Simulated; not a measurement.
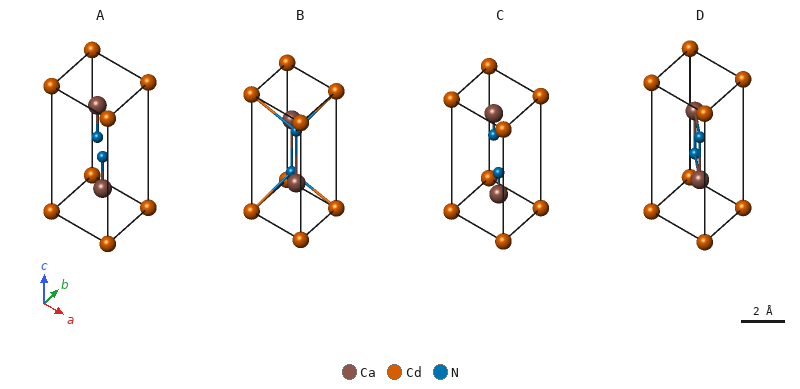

4 geometries from one relaxation of solid Ca₂CdN₂ (built on the CaH2O2 type) (coarse preliminary run), in shuffled order. A ball-and-stick model of the cell of the calculation, seen from a free direction.

Case: CaH2O2 type (P-3m1, No. 164).

All numbers below come from an electronic-structure code, DFT PBE, scalar-relativistic, plane waves, PAW. (plane-wave cutoff 420 eV; k-point mesh 6 × 6 × 4; occupations gaussian; smearing width 0.1 eV; no spin polarisation; cell and atoms relaxed; force threshold 0.04 eV/Å; at most 70 steps)

Order the frames from highest to lowest energy.

Answer. C, A, D, B. They are steps 0, 3, 7, 15, at +8502 meV per atom, +2145 meV per atom, +417 meV per atom relative to the last. Over 14 accepted moves (15 points after the start) the energy falls by 8502 meV per atom. Largest force component: 79 eV/Å at the start, 0.0029 eV/Å at the end. The pressure goes from 118.14 to −0.19 GPa. At 1 point the geometry stayed and the basis and grid were re-selected for the new cell (energy shift of 0.4 meV per atom at most each time). The largest moves relative to the cell, 2.02 Å, are those of N atoms. Largest moves by element: N 2.02 Å, Ca 0.49 Å. Cd stays in place. Cell: a = b 4.220 → 4.006 Å (−5.1 %), c 5.774 → 6.035 Å (+4.5 %). Volume −5.8 %. Near-neighbour distances that change, for instance: Ca–N 1.108 → 2.689 Å, Cd–N 4.116 → 2.728 Å, Ca–N 3.132 → 2.357 Å, Ca–Ca 3.924 → 3.217 Å. New bonds form, among them: Ca–N (3.13 → 2.36 Å). The space group stays P-3m1 (No. 164).

Cost: the PBE cell relaxation behind this (5 atoms in its input) took 75 s on one thread of Arm Neoverse V1, with a peak memory of 0.38 GiB. The command was `dft run input.yaml --threads 1 --pin off --max-ram 2560MiB --backend cpu --events-out ev --progress --plain --runs-dir out`. The host was shared, so the time is rough. The program was a development build.
